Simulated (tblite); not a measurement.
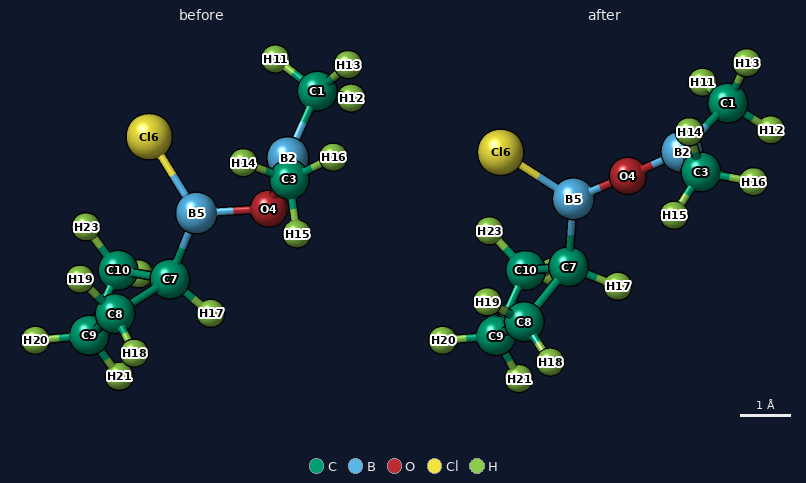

The structure of C6H13B2ClO before (left) and after (right) a relaxation, at one scale.

A ball-and-stick model, seen from a free direction.

These are results of GFN2-xTB geometry optimisation, gas phase in tblite, not measurements. 

Q: Summarise the run.

A: Over 179 geometry steps the energy falls by 43.9 kcal/mol. The atom that moves furthest after the best rigid fit is the Cl atom (1.34 Å). By element the largest moves are Cl 1.34 Å, O 1.24 Å, H 1.12 Å, B 0.64 Å, C 0.33 Å. Some distances before and after: B–O 1.478 → 1.299 Å, B–O 1.462 → 1.318 Å, B–Cl 1.845 → 1.765 Å, C–H 1.135 → 1.087 Å. Among the angles between lasting bonds that change: B–O–B 111.8° → 177.7°, O–B–C 115.6° → 123.6°, H–C–H 116.4° → 109.0°. Among other motions, torsion angles change about B–C by about 55°.

Time and hardware: the GFN2-xTB geometry optimisation behind this (23 atoms in its input) took 2.9 s on one thread of Arm Neoverse N1, with a peak memory of 0.18 GiB. The host was shared with other jobs.
